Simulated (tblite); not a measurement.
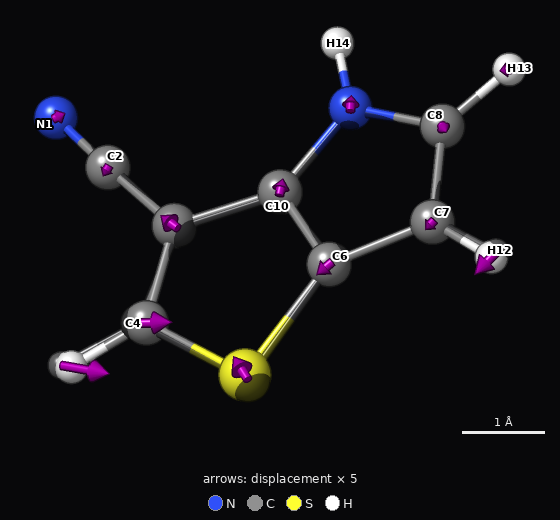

A relaxation of C7H4N2S. The starting structure is drawn faded, the final one solid; purple arrows show the displacements, 5 times their true length. The two geometries are superimposed by the best rigid fit.

The picture is a ball-and-stick view, seen from a free direction.

These are results of GFN2-xTB geometry optimisation, gas phase in tblite 0.8.0, not measurements. 

Which element moves most?

Hydrogen: up to 0.14 Å, against 0.09 Å for carbon.

Describe the change and its energy.

The largest move after the best rigid fit is that of an H atom, 0.14 Å. Largest moves by element: H 0.14 Å, C 0.09 Å, S 0.08 Å, N 0.05 Å. Some distances before and after: C–S 1.875 → 1.725 Å, C–S 1.814 → 1.731 Å, C–C 1.470 → 1.403 Å, C–C 1.366 → 1.422 Å. Bond angles that change, for instance: C–C–S 107.9° → 114.2°, C–C–C 116.6° → 110.5°, N–C–H 126.0° → 120.8°. After 21 geometry steps the energy has fallen by 61.6 kJ/mol.

Run time: the GFN2-xTB geometry optimisation behind this (14 atoms in its input) took 0.17 s of wall time on one thread of Arm Neoverse V1, with a peak memory of 0.18 GiB. The host was shared with other jobs, which can slow a run.
